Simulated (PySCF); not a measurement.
C3H9NO2Si2

| atom | x (Å) | y (Å) | z (Å) |
| --- | --- | --- | --- |
| N | -2.1962 | -0.5862 | 1.3352 |
| C | -1.6996 | 0.0541 | 0.1275 |
| C | -0.1963 | 0.2922 | 0.2474 |
| Si | 0.6282 | 1.5207 | -0.9610 |
| O | 2.1475 | 0.9023 | -0.9332 |
| Si | 2.4594 | -0.5587 | -0.2471 |
| C | 0.6187 | -0.9819 | 0.1496 |
| O | 0.1286 | -2.0889 | 0.1905 |
| H | -3.1953 | -0.7472 | 1.2642 |
| H | -1.7467 | -1.4919 | 1.4329 |
| H | -1.8886 | -0.5324 | -0.7880 |
| H | -2.2148 | 1.0144 | 0.0216 |
| H | -0.0011 | 0.6709 | 1.2588 |
| H | 0.7300 | 2.8768 | -0.4422 |
| H | 0.1205 | 1.4113 | -2.3243 |
| H | 3.0236 | -1.4121 | -1.2792 |
| H | 3.2753 | -0.3315 | 0.9374 |

Geometry: GFN2-xTB.

Computed with PySCF 2.14.0, B3LYP/def2-SVPD, SCF density, gas phase.

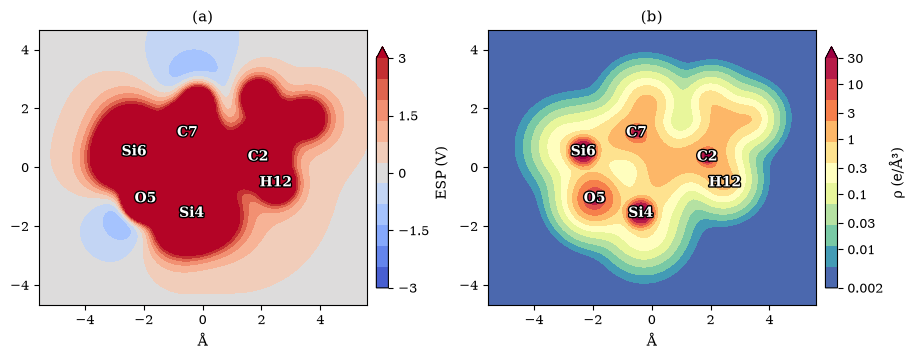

Figure 1. (a) electrostatic potential; (b) electron density on the plane of atoms Si4, O5 and Si6.

Q: Interpret the plot.

A:
- The section cuts through C, Si, O and H sites.
- Si–O (1.64 Å): ρ at the midpoint is about 1.1 e/Å³.
- C–Si (1.93 Å): ρ at the midpoint is about 0.93 e/Å³.
- C–H (1.09 Å): the density is about 2 e/Å³ at the midpoint.
- In this plane, outside the dense part of the molecule, the potential is most negative (−1.3 V) near O5.

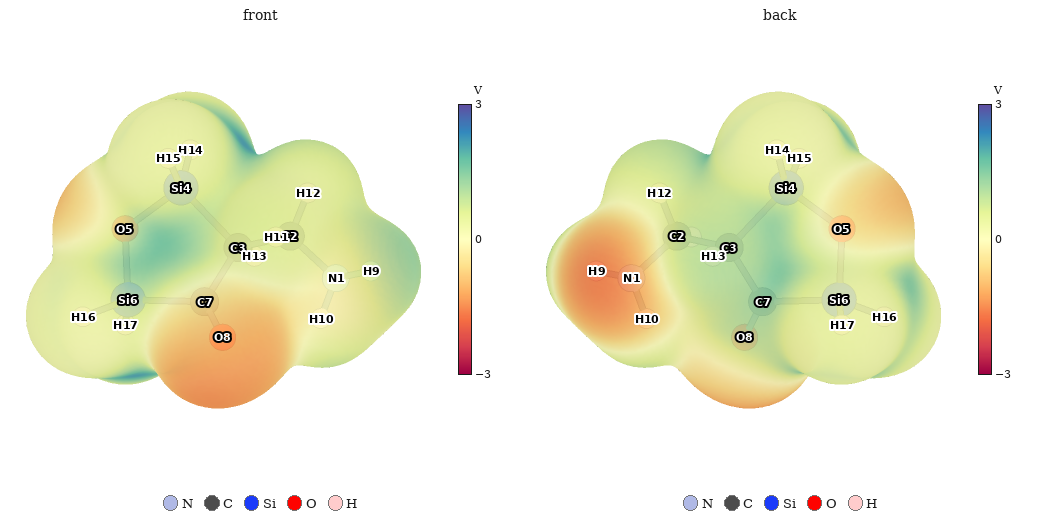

Figure 2. The electrostatic potential painted on the density surface at 0.002 e/bohr³, seen from the front and from behind; the colour scale runs from red (negative) to blue (positive).

Q: Which sites attract a positive test charge, and which a negative one?

A: A positive charge is drawn to the negative regions and a negative charge to the positive ones. The most negative region (about −1.6 V, or −37 kcal/mol for a unit charge) lies over N1, the most positive (about +2.0 V, or +46 kcal/mol for a unit charge) over Si4 and Si6. N1 is a likely acceptor of a hydrogen bond.

Q: What dipole moment does the calculation give?

A: Its dipole moment is 1.37 D.

Timing: the TDDFT B3LYP/def2-SVPD run behind this (17 atoms in its input) took 67 s on one thread of Arm Neoverse V2, with a peak memory of 1 GiB. The host was shared with other jobs, which can slow a run.
